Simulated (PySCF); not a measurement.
C4H8FNSi2 (SMILES N#C/C([SiH3])=C(/[SiH3])CF)

The calculation's input:

```
{"job": {"kind": "nmr", "xc": "PBE0", "basis": "pcSseg-1"}, "charge": 0, "multiplicity": 1}
N      1.116799    -3.078380     0.278194
C      0.925018    -1.952330     0.152270
C      0.715489    -0.570639    -0.004588
Si     2.308501     0.420194    -0.306900
C     -0.540537    -0.094813     0.069950
Si    -1.089034     1.711586    -0.105257
C     -1.672905    -1.043775     0.317966
F     -2.869959    -0.366201     0.353726
H      2.197569     1.080512    -1.608207
H      3.419358    -0.530470    -0.306367
H      2.461350     1.387552     0.780554
H     -2.001967     1.781458    -1.244025
H     -1.747663     2.088704     1.143633
H      0.102492     2.530397    -0.336988
H     -1.572668    -1.559506     1.281155
H     -1.759442    -1.795346    -0.476530
```

Launched as:

```sh
OMP_NUM_THREADS=1 python probes_run.py task.json out
```

Geometry: GFN2-xTB.

Level of theory: PBE0/pcSseg-1, SCF density, gas phase, non-relativistic in PySCF 2.14.0.

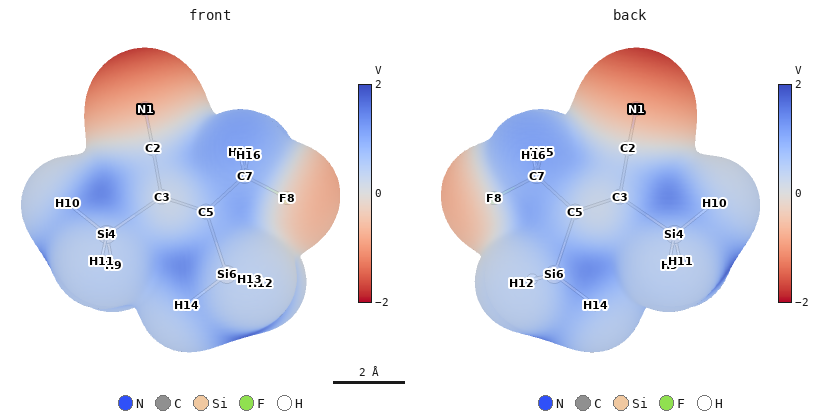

Figure 1. The molecular electrostatic potential painted on the density surface at 0.002 e/bohr³, seen from the front and from behind; red is negative and blue positive.

### Where is the surface potential most negative and most positive?

The most negative region (about −1.7 V, or −39 kcal/mol for a unit charge) lies over N1, the most positive (about +1.6 V, or +37 kcal/mol for a unit charge) over Si4 and Si6. N1 is a likely acceptor of a hydrogen bond.

### How polar is the molecule by this calculation?

Its dipole moment is 3.00 D.

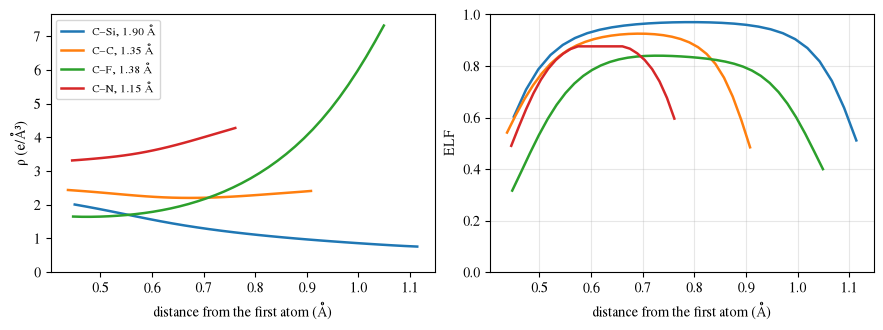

Figure 2. Total electron density and electron localisation function along straight lines between neighbouring atoms. The curves leave out the atomic cores.

### What kind of bonding do the profiles show?

C–Si (1.90 Å): the density is about 0.91 e/Å³ at the midpoint; the ELF peaks at about 1 between the atoms: a covalent bond.
C–C (1.35 Å): ρ at the midpoint is about 2.2 e/Å³; the ELF peaks at about 0.95 between the atoms (localised, covalent bonding).
C–F (1.38 Å): the density is about 2.1 e/Å³ at the midpoint, with its minimum of 1.6 e/Å³ about 0.5 Å from C; the ELF peaks at about 0.85 between the atoms; a shared but strongly polarised pair.
C–N (1.15 Å): ρ at the midpoint is about 3.5 e/Å³; the ELF peaks at about 0.90 between the atoms: a multiple bond.

The PBE0/pcSseg-1 NMR shielding run behind this (16 atoms in its input) needed 65 s (wall time) on one thread of Arm Neoverse N1, with a peak memory of 0.9 GiB. The host was shared, so the time is rough.
